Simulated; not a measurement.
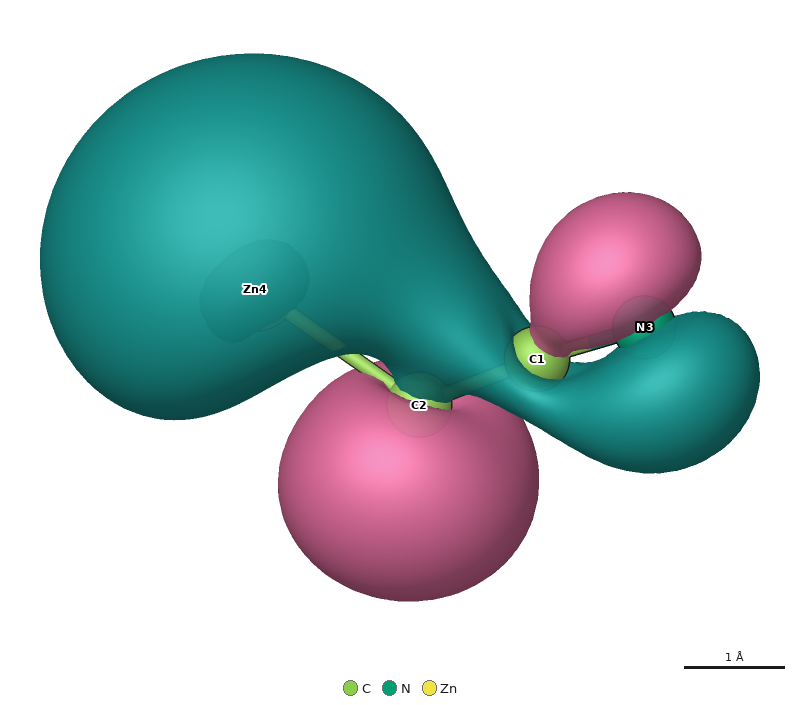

Figure. C2NZn (charge −1, triplet). The HOMO (β) at ±0.06 Å⁻³ᐟ² (teal and pink are the two phases), seen at a tilt.

Geometry: PBE0-D3(BJ)/def2-SVPD.

Theory: isolated molecule in a Gaussian basis; Kohn-Sham density functional theory, functional PBE0.

```xyz
4

C     0.5440   -0.6039   -0.2480
C    -0.7692   -0.5410    0.1013
N     1.6751   -0.7241   -0.6238
Zn   -1.4625    0.6395    1.5862
```

Question: Where does this orbital lie, and at what energy?

Answer: Its weight (Hirshfeld) is mainly on Zn4 (about 50 %), C2 (about 30 %) and N3 (about 10 %). Its energy is −0.77 eV.

The run behind this (4 atoms in its input) took 16 s (wall time) on one thread of Arm Neoverse V2. The host was shared, so the time is rough. The program was a development build.
